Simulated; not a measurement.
# W2N monolayer: following an unstable mode, part 2 of 3

Which phase does W2N monolayer fall into along its unstable mode, and how much energy does it gain?

DFT PBEsol, scalar-relativistic, plane waves, PAW; PAW set soft_1.

So far, highest frequency on the path or at a solved wavevector (cm⁻¹): step 2 (response at finite wavevector) 609. Also lowest frequency on the path (cm⁻¹): step 2 -81.2.

## 5. Energy along the mode, all amplitudes (two of the runs are shown above)

An imaginary frequency means negative curvature, so the energy should fall and then rise again as anharmonic terms take over.

This step gave:

```yaml
depth_at_the_lowest_point_sampled: 2.477 meV/atom
largest_atomic_shift_at_that_point: 0.08 Å
```

The energy from the parent by largest atomic shift:

```
largest atomic shift (Å)  energy from the parent (meV/atom)
                  0.0000                                  0
                  0.0400                             -0.912
                  0.0800                              -2.48
                  0.1400                             -0.345
                  0.2200                               26.3
```

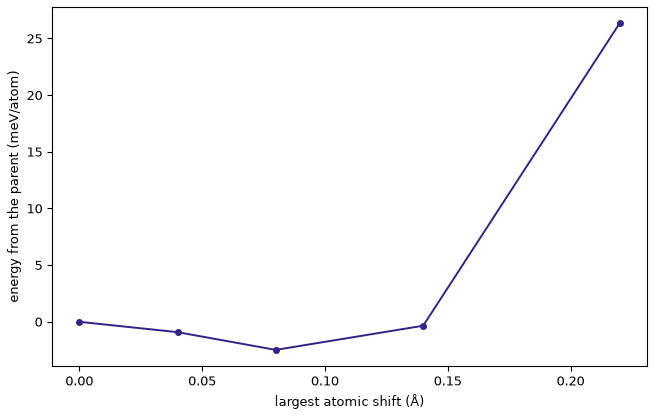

Energy from the parent, plotted against largest atomic shift.

Displacement at unit largest shift by atom:

| atom | x (Å) | y (Å) | z (Å) | size |
| --- | --- | --- | --- | --- |
| N1 | 0.000 | 0.998 | -0.055 | 1.000 |
| N2 | 0.000 | -0.998 | 0.055 | 1.000 |
| W3 | 0.000 | -0.054 | 0.606 | 0.608 |
| W4 | 0.000 | 0.054 | -0.606 | 0.608 |
| W5 | 0.000 | 0.054 | -0.606 | 0.608 |
| W6 | 0.000 | -0.054 | 0.606 | 0.608 |

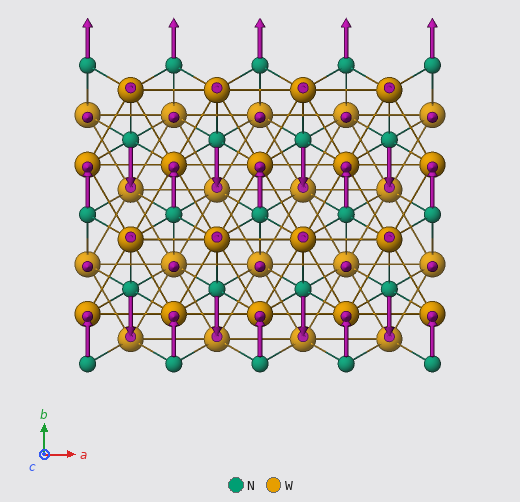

Displacement at unit largest shift as arrows, the longest 1.000 Å. 4×2×1 cells are drawn. Some periodic images of atoms are drawn too.

The lowest of the steps tried is at 0.08 Å, 2.48 meV/atom below the parent; the bottom of the well need not coincide with a step.

## 6. Relaxation from the frozen mode

Starting from the lowest point found, all atoms and the cell are let go, so that strain and other modes of the same symmetry can join in.

The program solves this slab on a cell height of its own, 29.7 Å, in place of the one typed.

input.yaml

```yaml
crystal:
  lattice:
    - [2.7570046102, 0.0, 0.0]
    - [0.0, 4.7752720615, 0.0]
    - [0.0, 0.0, 28.6]
  atoms:
    - { symbol: "N", position: [1.0, 0.0167277492, 0.3494969136] }
    - { symbol: "N", position: [0.5, 0.4832722508, 0.3498037858] }
    - { symbol: W, position: [0.0, 0.3324367849, 0.4016262607] }
    - { symbol: W, position: [0.5, 0.8342298818, 0.3982352628] }
    - { symbol: W, position: [0.5, 0.1675632151, 0.2976744387] }
    - { symbol: W, position: [1.0, 0.6657701182, 0.3010654366] }
  periodic: [true, true, false]
kpoints:
  mp_grid: { grid: [12, 8, 1] }
hamiltonian:
  xc: pbesol
  pseudopotentials: { kind: paw, paw: { folder: soft_1 }, xc_functional: pbe }
scf:
  occupations: { method: methfessel_paxton, width: 0.2 }
output:
  forces: true
  stress: true
  eigenvalues: true
  write_density: true
  write_potential: true
  elf: true
  volumetric_format: npy
relax:
  adjacent_minimum: "off"
  f_tol: 0.002
  max_steps: 120
  cell: { stress_2d_tol: 0.005 }
```

Launch:

```
$ dft run input.yaml --threads 4 --pin off --max-ram 16384MiB --backend cpu --events-out ev --progress --plain --runs-dir out
```

Numbers of over 12 decimals in the logs are rounded to 6 here.

The log of the run:

```text
[...]
Crystal: 6 atoms, lattice volume = 391.620 Å³
Basis set: ecut = 420 eV, 7661 PW (Γ), exchange–correlation on 40×64×400 points (8 copies of the dense FFT grid, shifted against one another)
Bands: 40, of which v1, the nominal top of the filled ones, is band 33 counted from 1 (32 counted from 0)
Symmetry: 4 space group operations
[...]
k-points: 35 of 96
[...]
SCF iter   1: F=—  HF=-41785.413025 eV  |F-HF|=—  |Δ(HF+E_count)|=         —  Δρ=5.21e-2  dr2=1.47e1  ethr=3.10e-3  ⟨swp⟩=11.8  Hψ=10059  notcnv=0
[...]
SCF iter  10: F=-41781.847426 eV  HF=-41781.847426 eV  |F-HF|=7.44e-8  |Δ(HF+E_count)|=   1.79e-7  S|Δr|=    0.00e0  Δρ=2.64e-6  dr2=3.56e-8  ethr=1.52e-10  ⟨swp⟩=27.9  Hψ=19238  notcnv=0
SCF 1 converged in 10 iterations: F = -41781.847426 eV  dr2 = 3.56e-8
[...]
relax step   1: F+E_penalty+E_count = -41781.84742636 eV  Δ(F+E_penalty+E_count) = +0.000e0 eV  max|allowed force component| = 1.977e-1 eV/Å  Δτ_max = 0.0000 Å  P = +0.052 N/m  Ω = 391.620 Å³  fix = [c, alpha, beta]  reactions: c -0.000 N/m; alpha +0.000 N/m/rad  (10 SCF iters, dr2 threshold 1.00e-7 eV, accepted)
Crystal: 6 atoms, lattice volume = 392.985 Å³
Basis set: ecut = 420 eV, 7691 PW (Γ), exchange–correlation on 40×64×400 points (8 copies of the dense FFT grid, shifted against one another)
[...]
iter 1 solved again at ethr=5.69e-6 eV; its pass at ethr=3.10e-3 eV (dr2=3.76e-3 eV) is discarded
[...]
SCF iter   6: F=-41781.852615 eV  HF=-41781.852615 eV  |F-HF|=1.37e-7  |Δ(HF+E_count)|=   6.37e-7  S|Δr|=    0.00e0  Δρ=4.21e-6  dr2=9.67e-8  ethr=9.09e-10  ⟨swp⟩=25.5  Hψ=19087  notcnv=0
SCF 2 converged in 6 iterations: F = -41781.852615 eV  dr2 = 9.67e-8
relax step   2: F+E_penalty+E_count = -41781.85261495 eV  Δ(F+E_penalty+E_count) = -5.189e-3 eV  max|allowed force component| = 8.808e-2 eV/Å  Δτ_max = 0.0199 Å  P = -0.224 N/m  Ω = 392.985 Å³  energy of the carried Pulay correction = -3.529e-4 eV  fix = [c, alpha, beta]  reactions: c -0.000 N/m; alpha -0.000 N/m/rad  (6 SCF iters, dr2 threshold 6.00e-7 eV, accepted)
Crystal: 6 atoms, lattice volume = 393.020 Å³
Basis set: ecut = 420 eV, 7703 PW (Γ), exchange–correlation on 40×64×400 points (8 copies of the dense FFT grid, shifted against one another)
[...]
SCF iter   6: F=-41781.854753 eV  HF=-41781.854753 eV  |F-HF|=9.14e-8  |Δ(HF+E_count)|=   2.75e-7  S|Δr|=    0.00e0  Δρ=3.35e-6  dr2=7.20e-8  ethr=7.35e-10  ⟨swp⟩=18.0  Hψ=16019  notcnv=0
SCF 3 converged in 6 iterations: F = -41781.854753 eV  dr2 = 7.20e-8
relax step   3: F+E_penalty+E_count = -41781.85475295 eV  Δ(F+E_penalty+E_count) = -2.138e-3 eV  max|allowed force component| = 1.041e-1 eV/Å  Δτ_max = 0.0156 Å  P = +0.142 N/m  Ω = 393.020 Å³  energy of the carried Pulay correction = -3.621e-4 eV  fix = [c, alpha, beta]  reactions: c +0.000 N/m; alpha +0.000 N/m/rad  (6 SCF iters, dr2 threshold 4.85e-7 eV, accepted)
[...]
relax step   4: F+E_penalty+E_count = -41781.85529421 eV  Δ(F+E_penalty+E_count) = -5.413e-4 eV  max|allowed force component| = 6.427e-2 eV/Å  Δτ_max = 0.0145 Å  P = -0.411 N/m  Ω = 394.209 Å³  energy of the carried Pulay correction = -6.684e-4 eV  fix = [c, alpha, beta]  reactions: c -0.000 N/m; alpha -0.000 N/m/rad  (5 SCF iters, dr2 threshold 6.00e-7 eV, accepted)
[...]
relax step   5: F+E_penalty+E_count = -41781.85583926 eV  Δ(F+E_penalty+E_count) = -5.451e-4 eV  max|allowed force component| = 2.069e-2 eV/Å  Δτ_max = 0.0038 Å  P = +0.058 N/m  Ω = 393.819 Å³  energy of the carried Pulay correction = -5.681e-4 eV  fix = [c, alpha, beta]  reactions: c +0.000 N/m; alpha +0.000 N/m/rad  (5 SCF iters, dr2 threshold 3.46e-7 eV, accepted)
[...]
relax step   6: F+E_penalty+E_count = -41781.85586408 eV  Δ(F+E_penalty+E_count) = -2.482e-5 eV  max|allowed force component| = 2.775e-3 eV/Å  Δτ_max = 0.0013 Å  P = +0.006 N/m  Ω = 393.825 Å³  energy of the carried Pulay correction = -5.697e-4 eV  fix = [c, alpha, beta]  reactions: c -0.000 N/m; alpha +0.000 N/m/rad  (5 SCF iters, dr2 threshold 2.67e-8 eV, accepted)
[...]
relax step   7: F+E_penalty+E_count = -41781.85586253 eV  Δ(F+E_penalty+E_count) = +1.545e-6 eV  max|allowed force component| = 8.576e-4 eV/Å  Δτ_max = 0.0002 Å  P = +0.001 N/m  Ω = 393.840 Å³  energy of the carried Pulay correction = -5.734e-4 eV  fix = [c, alpha, beta]  reactions: c -0.000 N/m; alpha +0.000 N/m/rad  (5 SCF iters, dr2 threshold 7.58e-10 eV, accepted)
[...]
relax step   8: F+E_penalty+E_count = -41781.85650584 eV  Δ(F+E_penalty+E_count) = -6.433e-4 eV  max|allowed force component| = 8.413e-4 eV/Å  Δτ_max = 0.0000 Å  P = +0.009 N/m  Ω = 393.840 Å³  fix = [c, alpha, beta]  reactions: c +0.000 N/m; alpha +0.000 N/m/rad  stress off target by 1.77e-2 N/m on what of the cell is left free  SCF on the basis re-selected at this cell (its energy is not comparable with the rows above)  (8 SCF iters)
[...]
relax step   9: F+E_penalty+E_count = -41781.85649989 eV  Δ(F+E_penalty+E_count) = +5.946e-6 eV  max|allowed force component| = 5.061e-4 eV/Å  Δτ_max = 0.0002 Å  P = +0.001 N/m  Ω = 393.865 Å³  energy of the carried Pulay correction = -6.597e-6 eV  fix = [c, alpha, beta]  reactions: c -0.000 N/m; alpha -0.000 N/m/rad  (5 SCF iters, dr2 threshold 4.64e-10 eV, accepted)
[...]
SCF iter   1: F=—  HF=-41781.856678 eV  |F-HF|=—  |Δ(HF+E_count)|=         —  Δρ=7.57e-7  dr2=8.85e-10  ethr=5.93e-8  ⟨swp⟩=10.0  Hψ=19067  notcnv=0
eigensolver tolerance schedule: the retry pair's looser diagonalisation over-reported the residual by 44209.37 of it (diagonalisation noise at 5.46 of the residual, at the tolerance the schedule requests for it); recorded, not acted on — ethr = c·dr2/N_el stays at c = 1.0e-1
[...]
SCF iter   2: F=—  HF=-41781.856505 eV  |F-HF|=—  |Δ(HF+E_count)|=   1.73e-4  S|Δr|=    0.00e0  Δρ=8.62e-7  dr2=1.44e-9  ethr=1.34e-12  ⟨swp⟩=8.6  Hψ=7955  notcnv=0
[...]
SCF iter   7: F=-41781.856505 eV  HF=-41781.856505 eV  |F-HF|=1.46e-11  |Δ(HF+E_count)|=  2.91e-11  S|Δr|=    0.00e0  Δρ=1.51e-8  dr2=3.11e-13  ethr=1.00e-12  ⟨swp⟩=9.4  Hψ=9159  notcnv=0
SCF 10 converged in 7 iterations: F = -41781.856505 eV  dr2 = 3.11e-13
relax step  10: F+E_penalty+E_count = -41781.85650507 eV  Δ(F+E_penalty+E_count) = -5.173e-6 eV  max|allowed force component| = 5.101e-4 eV/Å  Δτ_max = 0.0000 Å  P = +0.001 N/m  Ω = 393.865 Å³  fix = [c, alpha, beta]  reactions: c -0.000 N/m; alpha +0.000 N/m/rad  stress off target by 1.48e-3 N/m on what of the cell is left free  SCF on the basis re-selected at this cell (its energy is not comparable with the rows above)  (7 SCF iters)
[...]
WARN: The input density's exchange-correlation potential varies sharply where the density is thin. Do not read a vacuum level from v_tot or v_xc, or from such a field of the output density. On a cell that repeats whose density bears no net charge and no dipole along the vacuum's axis use v_es (v_loc + v_h of the components); under efield.dipole_correction with no amplitude use v_es + v_field, which holds any external [...]
SCF converged after 7 iterations
[...]
Free energy (F): -41781.856505 eV
[...]
Internal energy: -41781.859441 eV  (E = F + TS)
E sigma→0 (E₀):  -41781.857239 eV
Entropy (-TS):   0.002936 eV (0.489 meV/atom)
Fermi energy:    -5.445551 eV
[...]
--- Forces (eV/Å), atoms counted from 1 ---
  atom   1  N      0.00000000     0.00020136    -0.00033599
  atom   2  N      0.00000000    -0.00020136     0.00033599
  atom   3  W      0.00000000     0.00051014    -0.00005211
  atom   4  W      0.00000000     0.00003391     0.00018988
  atom   5  W      0.00000000    -0.00051014     0.00005211
  atom   6  W      0.00000000    -0.00003391    -0.00018988
  max |Σ_I F_I| component: 5.42e-20 eV/Å
--- 2D stress c σ (N/m, compression-positive) ---
       -0.000321      -0.000000      -0.000000
       -0.000000       0.001478      -0.000000
       -0.000000      -0.000000      -0.000000
  P = ½ c Tr σ = 0.0006 N/m
--- Band table (eV; the first three rows and the last of 35) ---
  k-point 0: bands = [... 29 lower, -6.5686, -6.5663, -6.3536, -6.0977, -5.4113, -4.9187, -4.5429, -4.0772, ... 3 higher]
  k-point 1: bands = [... 29 lower, -6.7491, -6.3389, -6.2047, -6.0677, -5.7273, -5.0217, -4.6251, -4.1128, ... 3 higher]
  k-point 2: bands = [... 29 lower, -6.5851, -6.4514, -6.3790, -5.9248, -5.7665, -5.1914, -4.6621, -4.2594, ... 3 higher]
  k-point 34: bands = [... 29 lower, -6.1939, -5.3533, -5.3533, -4.4953, -4.4953, -3.7229, -3.7229, -2.7830, ... 3 higher]
--- Relaxed structure (8 steps of the walk, 8 accepted, 2 SCFs on fresh bases) ---
  F+E_penalty+E_count = -41781.85650507 eV   max|allowed force component| = 5.101e-4 eV/Å   (the final SCF, on the basis selected at the relaxed cell)
  cell:  # Å, volume = 393.8654 Å³
    - [2.754856, 0, 0]
    - [0, 4.806398, 0]
    - [0, 0, 29.7460442184]
  atoms:
    - { symbol: N, position: [1.000000, 0.023528, 0.335789] }
    - { symbol: N, position: [0.500000, 0.476472, 0.336570] }
    - { symbol: W, position: [3.693894933477004e-19, 0.329822, 0.386461] }
    - { symbol: W, position: [0.500000, 0.833154, 0.381371] }
    - { symbol: W, position: [0.500000, 0.170178, 0.285897] }
    - { symbol: W, position: [1.000000, 0.666846, 0.290987] }
```

The job ended after 2.1 min (4 threads of Arm Neoverse V1, shared host; peak memory 1 GiB; 8.2 min of CPU time).

Step by step:

| step | energy less that of the first step (eV) | largest force component (eV/Å) | volume (Å³) |
| --- | --- | --- | --- |
| 1 | 0.0000 | 0.1977 | 391.62 |
| 2 | -0.0052 | 0.0881 | 392.98 |
| 3 | -0.0073 | 0.1041 | 393.02 |
| 4 | -0.0079 | 0.0643 | 394.21 |
| 5 | -0.0084 | 0.0207 | 393.82 |
| 6 | -0.0084 | 0.0028 | 393.83 |
| 7 | -0.0084 | 0.0009 | 393.84 |
| 8* | -0.0091 | 0.0008 | 393.84 |
| 9 | -0.0091 | 0.0005 | 393.87 |
| 10* | -0.0091 | 0.0005 | 393.87 |

Relaxation steps marked * repeat the geometry before them on a plane-wave basis chosen anew for their cell, so energy and pressure can jump there.

Forces are held to the 4 operations that the run works with; a distortion that breaks them can't arise in this run.

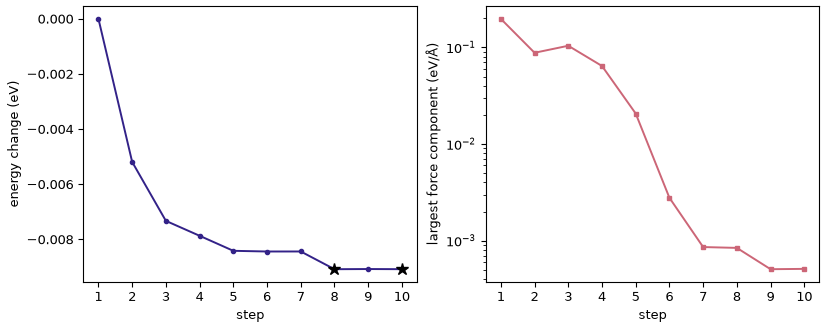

Energy and largest force along the relaxation. Stars mark steps on a basis chosen anew.

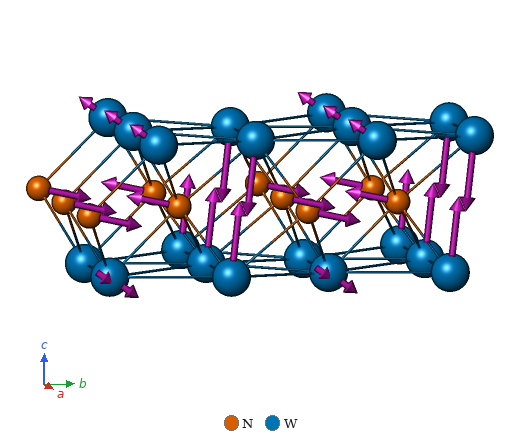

Displacements in the relaxation, exaggerated, measured against the changing cell; the longest in the cell stands for 0.05 Å. 2×2×1 cells are drawn. Some periodic images of atoms are drawn too.

```csv
cell as run,before,after,change
a (Å),2.757,2.755,-0.1 %
b (Å),4.775,4.806,+0.7 %
```

The atoms that moved most (Å, along periodic axes as changes of fractional coordinates times the final cell, across vacuum about the mean position):

```csv
atom,dx,dy,dz,length
W4,0.000,-0.005,-0.045,0.046
W6,0.000,0.005,0.045,0.046
N1,0.000,0.033,-0.007,0.033
N2,0.000,-0.033,0.007,0.033
W3,0.000,-0.013,0.009,0.016
W5,0.000,0.013,-0.009,0.016
```

Final coordinates:

```cif
data_structure
_symmetry_space_group_name_H-M 'P 1'
_symmetry_Int_Tables_number 1
_cell_length_a 2.7549
_cell_length_b 4.8064
_cell_length_c 29.7460
_cell_angle_alpha 90.000
_cell_angle_beta 90.000
_cell_angle_gamma 90.000
_cell_volume 393.87
loop_
_atom_site_label
_atom_site_type_symbol
_atom_site_fract_x
_atom_site_fract_y
_atom_site_fract_z
_atom_site_occupancy
N1 N 0.00000 0.02353 0.33579 1
N2 N 0.50000 0.47647 0.33657 1
W3 W 0.00000 0.32982 0.38646 1
W4 W 0.50000 0.83315 0.38137 1
W5 W 0.50000 0.17018 0.28590 1
W6 W 0.00000 0.66685 0.29099 1
```

Numbers from this step:

```
area per atom : 2.207 Å²
```

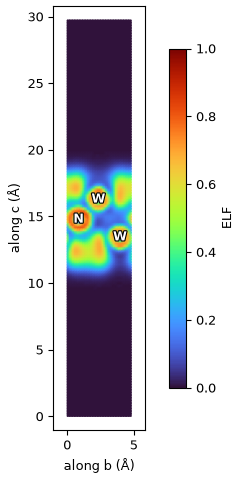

ELF in the bc plane at fractional x = 0.000, with atoms of N and W within 0.2 Å of it. It is the smooth field of the valence electrons, not physical close to the nuclei. The map starts off the cell's origin, so that atoms lie inside it.

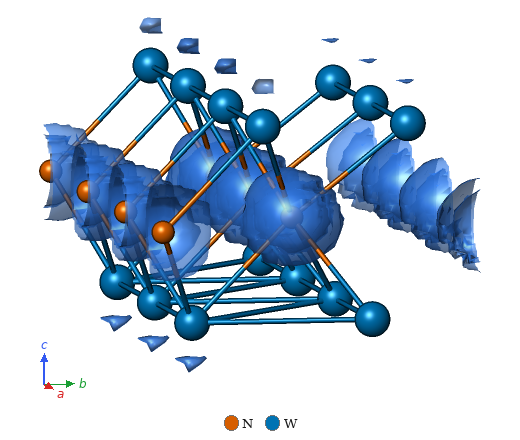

Surface of ELF = 0.74. 3×1×1 cells are drawn.

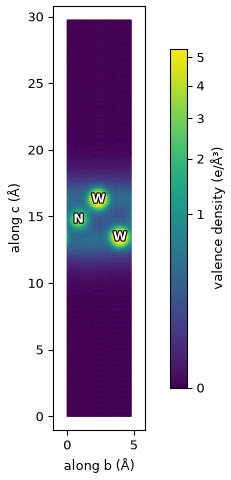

Valence density in the bc plane at fractional x = 0.000, with atoms of N and W within 0.2 Å of it. It is the smooth field of the valence electrons, not physical close to the nuclei. The map starts off the cell's origin, so that atoms lie inside it. The colour scale is stretched toward low values.

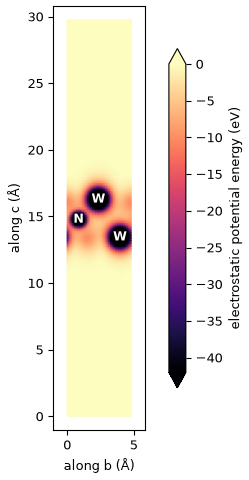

Electrostatic potential energy in the bc plane at fractional x = 0.000, with atoms of N and W within 0.2 Å of it. With pseudopotentials it is smooth inside the atoms' cores, unlike the true potential. The map starts off the cell's origin, so that atoms lie inside it.

The distorted start has space group P2_1/m; the relaxation ends in P2_1/m.

## 7. The new phase in its own primitive cell

The relaxed structure is symmetrised, reduced to its primitive cell and relaxed tightly, as its phonons need.

input.yaml

```yaml
crystal:
  lattice:
    - [2.7548559283, 0.0, 0.0]
    - [0.0, 4.8063983816, 0.0]
    - [0.0, 0.0, 29.7460442184]
  atoms:
    - { symbol: "N", position: [1.0, 0.023528477, 0.3357888016] }
    - { symbol: "N", position: [0.5, 0.476471523, 0.3365695078] }
    - { symbol: W, position: [0.0, 0.3298218433, 0.3864609351] }
    - { symbol: W, position: [0.5, 0.833154011, 0.3813710881] }
    - { symbol: W, position: [0.5, 0.1701781567, 0.2858973743] }
    - { symbol: W, position: [1.0, 0.666845989, 0.2909872213] }
  periodic: [true, true, false]
kpoints:
  mp_grid: { grid: [14, 8, 1] }
hamiltonian:
  xc: pbesol
  pseudopotentials: { kind: paw, paw: { folder: soft_1 }, xc_functional: pbe }
scf:
  occupations: { method: methfessel_paxton, width: 0.2 }
output:
  forces: true
  stress: true
  eigenvalues: true
relax:
  adjacent_minimum: "off"
  f_tol: 0.001
  max_steps: 60
  cell: { stress_2d_tol: 0.002 }
```

The log of the run:

```text
[...]
Crystal: 6 atoms, lattice volume = 393.865 Å³
Basis set: ecut = 420 eV, 7719 PW (Γ), exchange–correlation on 40×72×400 points (8 copies of the dense FFT grid, shifted against one another)
Bands: 40, of which v1, the nominal top of the filled ones, is band 33 counted from 1 (32 counted from 0)
Symmetry: 4 space group operations
[...]
k-points: 40 of 112
[...]
cell:  # Å, volume = 393.4149 Å³
    - [2.756919, 0.0, 0.0]
    - [0.0, 4.797307, 0]
    - [0.0, 0, 29.7460442184]
  atoms:
    - { symbol: N, position: [1.0, 0.022675, 0.335841] }
    - { symbol: N, position: [0.5, 0.477325, 0.336517] }
    - { symbol: W, position: [0, 0.330276, 0.386464] }
    - { symbol: W, position: [0.5, 0.833661, 0.381570] }
    - { symbol: W, position: [0.5, 0.169724, 0.285894] }
    - { symbol: W, position: [1.0, 0.666339, 0.290788] }
[key lines of the parts left out:]
SCF converged after 7 iterations
Free energy (F): -41781.861337 eV
Fermi energy:    -5.458864 eV
P = ½ c Tr σ = 0.0001 N/m
```

Elapsed: 2.3 min, on 4 threads; peak memory 1 GiB.

Step by step:

```
step  energy less that of the first step (eV)  largest force component (eV/Å)  volume (Å³)
   1                                   0.0000                          0.0172       393.87
   2                                  -0.0004                          0.0162       393.46
   3                                  -0.0005                          0.0135       393.57
   4                                  -0.0005                          0.0059       393.48
   5                                  -0.0005                          0.0110       393.35
   6                                  -0.0005                          0.0024       393.43
   7                                  -0.0005                          0.0014       393.42
   8                                  -0.0005                          0.0001       393.42
  9*                                  -0.0004                          0.0001       393.42
  10                                  -0.0004                          0.0000       393.41
 11*                                  -0.0004                          0.0000       393.41
```

Relaxation steps marked * repeat the geometry before them on a plane-wave basis chosen anew for their cell, so energy and pressure can jump there. Relaxation step 5 was tried and not accepted.

Forces are held to the 4 operations that the run works with; a distortion that breaks them can't arise in this run.

```
cell as run  before  after  change
      a (Å)   2.755  2.757  +0.1 %
      b (Å)   4.806  4.797  -0.2 %
```

Final coordinates:

```xyz
6
Lattice="2.7569 0.0000 0.0000 0.0000 4.7973 0.0000 0.0000 0.0000 29.7460" Properties=species:S:1:pos:R:3
N     2.7569    0.1088    9.9900
N     1.3785    2.2899   10.0100
W     0.0000    1.5844   11.4958
W     1.3785    3.9993   11.3502
W     1.3785    0.8142    8.5042
W     2.7569    3.1966    8.6498
```

Numbers from this step:

- area per atom: 2.204 Å²

The largest force component left is 0.030 meV/Å, within the tolerances set.

[end of part 2 of 3]

[Logs are printed without paths, hosts, clocks, repeated set-up lines and the standing remarks that a program may print on its own settings, such as how far it seeks lower states.]

[Hosts, paths, dates, database ids (printed as entryN), source tags and the programs' standing remarks are cut or masked in the printed files.]
